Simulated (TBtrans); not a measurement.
# What passes: Al chain with one N atom in line

The transmission of an Al chain with one N atom in line, at zero bias (PBE in SIESTA and TBtrans, DZP basis). The grey steps count the channels that the perfect lead has open at each energy, the most that could pass. Both spins are treated alike.

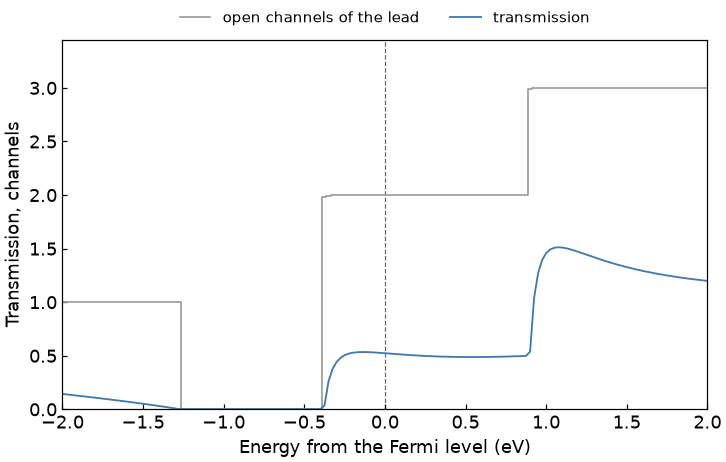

At the Fermi level the lead offers two channels for each spin, of which 0.523 gets through. That makes a conductance of 0.523 G₀ (G₀ = 2e²/h). The leads are straight, evenly spaced chains, which a free chain of such atoms needn't be.

Values given without a source come from calculations.

The run (TBtrans, transmission, PBE, Al12N, 13 atoms, k-mesh 1×1×2, basis DZP, transverse mesh 1×1) took 5.3 s on 1 thread of Intel Xeon Platinum 8259CL at 2.50GHz (Skylake/Cascade Lake), shared host. The earlier runs whose files it reads are not counted.
